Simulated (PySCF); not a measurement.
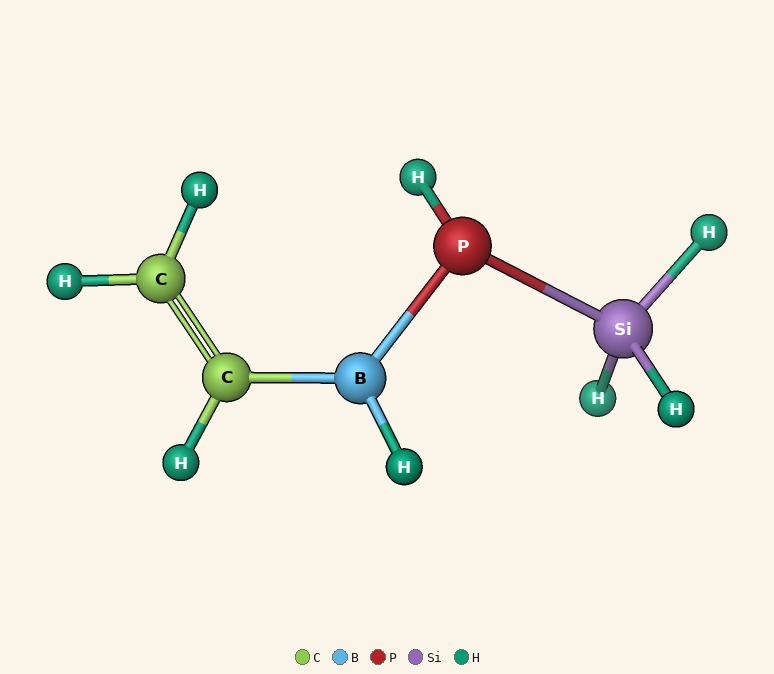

Ball-and-stick drawing of a structure. Double and triple bonds are drawn as two and three sticks.

Computed geometry: PBE0-D3(BJ)/def2-SVP optimisation. No frequency run is at hand to confirm it as a minimum.

> Which formula does it have?

C₂H₈BPSi, 13 atoms: 2 carbon, 8 hydrogen, 1 boron, 1 phosphorus and 1 silicon.

> Does it have rings?

It has no ring.

> Name functional groups in it.

Among them: alkene, Si–H bond, B–H bond.

More results for the same structure follow; atom numbers are the same in all pictures, views and colours differ.

**Geometry**

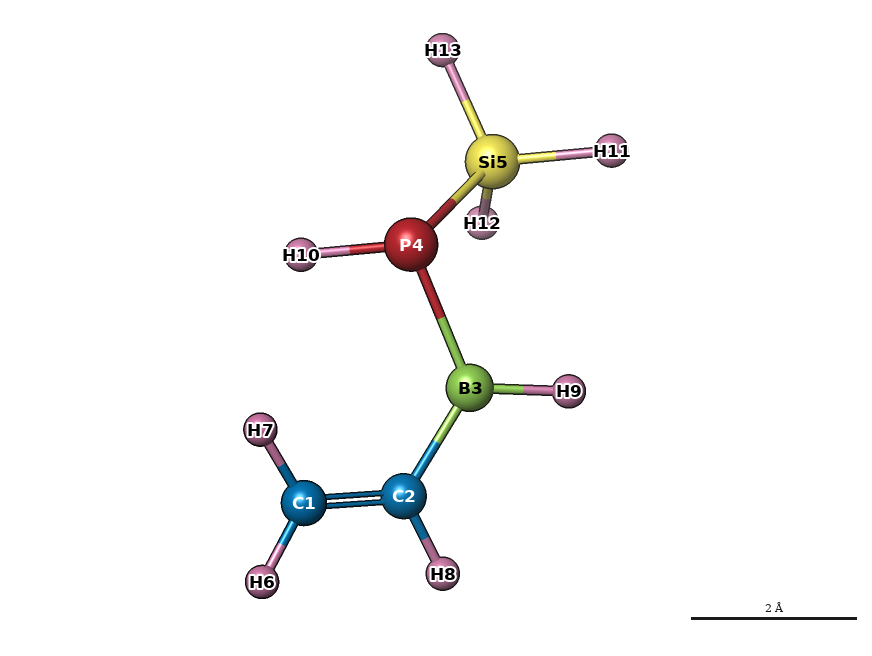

No frequency run is at hand to confirm it as a minimum.

List the bonds and their lengths.

| bond | length (Å) | order |
| --- | --- | --- |
| C1–C2 | 1.344 | double |
| C1–H6 | 1.095 | single |
| C1–H7 | 1.096 | single |
| C2–B3 | 1.548 | single |
| C2–H8 | 1.098 | single |
| B3–P4 | 1.886 | single |
| B3–H9 | 1.212 | single |
| P4–Si5 | 2.247 | single |
| P4–H10 | 1.424 | single |
| Si5–H11 | 1.492 | single |
| Si5–H12 | 1.495 | single |
| Si5–H13 | 1.494 | single |

**Quadrupole coupling**

No frequency run is at hand to confirm it as a minimum. Electric field gradients from the ground-state density, B3LYP/cc-pVTZ (PySCF 2.14.0), non-relativistic apart from any core potentials.

Give the largest field-gradient component, the quadrupole coupling constant and the asymmetry for 11B at B3 (Q = 40.59 mb), 2H at H6 (Q = 2.86 mb), 2H at H7 (Q = 2.86 mb).

```json
{"atom": "B3", "V_zz (a.u.)": "0.504", "e²qQ/h (MHz)": "4.81", "η": "0.21"}
{"atom": "H6", "V_zz (a.u.)": "0.275", "e²qQ/h (MHz)": "0.185", "η": "0.03"}
{"atom": "H7", "V_zz (a.u.)": "0.273", "e²qQ/h (MHz)": "0.183", "η": "0.04"}
```

**Spin–spin coupling**

No frequency run is at hand to confirm it as a minimum. Level of theory: B3LYP/6-31G* indirect spin-spin coupling, non-relativistic, gas phase (PySCF 2.14.0). Isotopes: 11B, 13C, 1H, 31P, 29Si.

Give the spin–spin coupling constants of these pairs, with the number of bonds between them: B3/H9, P4/Si5, Si5/H12, B3/H10, B3/Si5, P4/H11, C1/P4, C2/Si5, P4/H8.

| pair | bonds apart | J (Hz) |
| --- | --- | --- |
| B3, H9 | 1 | 149.8 |
| P4, Si5 | 1 | 3.2 |
| Si5, H12 | 1 | −190.5 |
| B3, H10 | 2 | −2.7 |
| B3, Si5 | 2 | −2.9 |
| P4, H11 | 2 | 30.6 |
| C1, P4 | 3 | 13.7 |
| C2, Si5 | 3 | −1.1 |
| P4, H8 | 3 | 13.5 |

**Dipole moment**

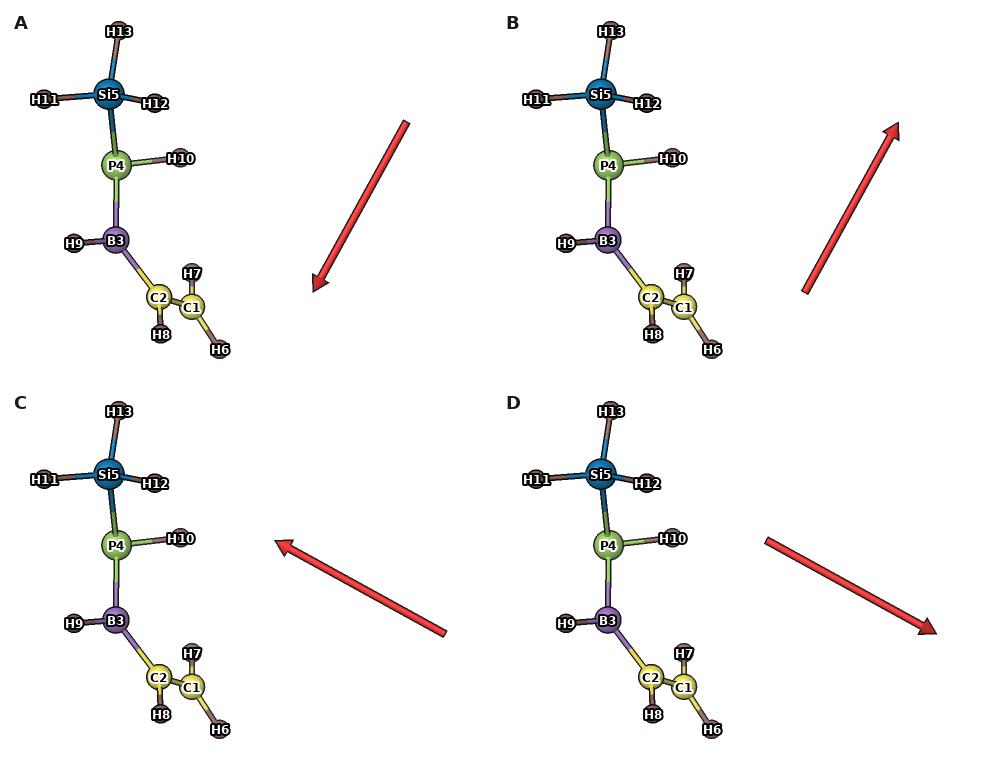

The same molecule four times, each with an arrow. No frequency run is at hand to confirm it as a minimum. Properties computed with B3LYP/6-31G*, gas phase (PySCF 2.14.0).

> Which arrow points along the dipole moment, from the negative to the positive end?

D. The dipole moment is 1.43 D; it points from the side of H11 to the side of H6 (the outermost atoms at the two ends).

Wall-clock times with 13 atoms in the input: B3LYP/6-31G* indirect spin-spin coupling, 12 s; PBE0-D3(BJ)/def2-SVP geometry optimisation, 28 s; B3LYP/cc-pVTZ indirect spin-spin coupling, 55 s. They ran on one thread of Arm Neoverse V2. The times give a sense of scale, and aren't a controlled comparison. The hosts were shared, so the times are rough.
